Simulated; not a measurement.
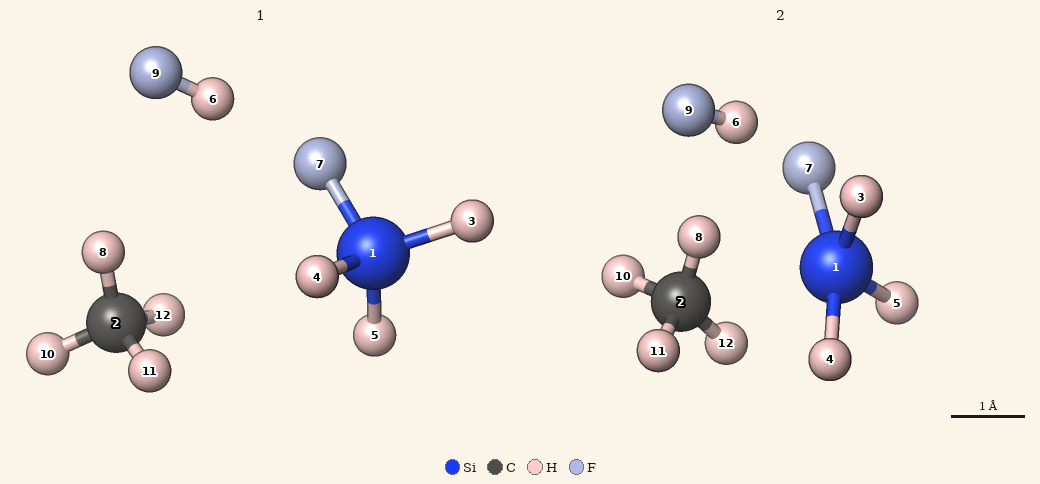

Two geometries of CH8F2Si (started from a transition state, displaced along its imaginary mode), drawn at one scale. One is the start of a relaxation, the other its converged end. The picture is a ball-and-stick view, seen face on.

Level of theory: RKS PBE0-D4/def2-TZVP. (force threshold 0.005 eV/Å; at most 200 steps)

Question: Which of the two is the end point?

Answer: Structure 1 is the relaxed one. The atom that moves furthest after the best rigid fit is H3 (1.90 Å). Largest moves by element: H 1.90 Å, Si 0.85 Å, C 0.80 Å, F 0.77 Å. Among the contacts that change: Si1–H8 1.950 → 3.767 Å, Si1–C2 2.221 → 3.800 Å, Si1–H12 2.107 → 3.520 Å, Si1–F7 1.821 → 1.619 Å. Among the angles between lasting bonds that change: H4–Si1–F7 163.8° → 107.6°, H5–Si1–F7 84.8° → 107.4°, H3–Si1–F7 88.8° → 106.9°. After 44 accepted moves (48 points after the start) the energy has fallen by 62.0 kcal/mol. The largest force component goes from 4.8 to 0.0028 eV/Å. The line search rejected the trial steps at points 24, 25, 28, 39 of the run, counted from 0.

Run time: the PBE0-D4/def2-TZVP run behind this (12 atoms in its input) took 1.8 min of wall time on 4 threads (processor not recorded). The program was a development build.
